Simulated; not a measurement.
# 1T-NiCl₂ monolayer from above and from the side

1T-NiCl₂ monolayer; a = 3.452 Å in the plane. The picture shows the structure after relaxing cell and atoms with PBE with D3(BJ) dispersion.

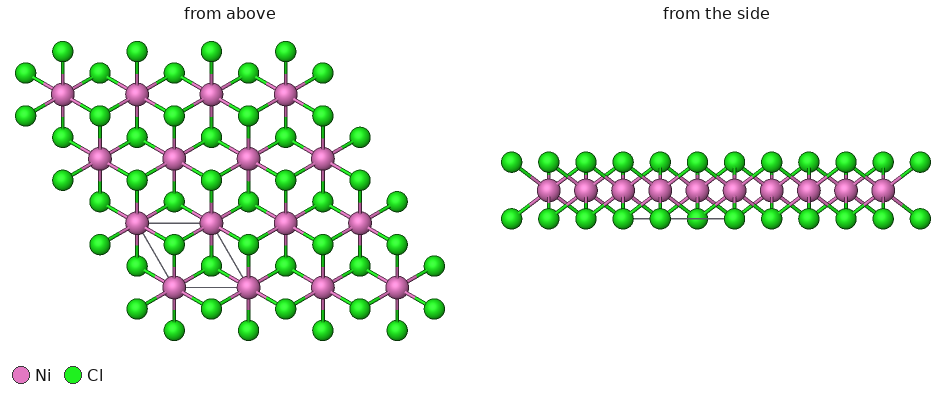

From bottom to top the planes hold Cl, Ni, Cl, and the layer measures 2.63 Å from the lowest to the highest nuclei. Around each Ni lie six Cl, at the corners of an octahedron, 2.39 Å away. Seen from above, the upper and lower neighbours of Ni show at different places, turned by about 60°, which tells the octahedron from a prism.

The run (cell relaxation, PBE-D3(BJ), spin-polarised, NiCl2, 3 atoms, k-mesh 12×12×1, cutoff 420 eV) took 17 s on 8 threads of Arm Neoverse V2, shared host.
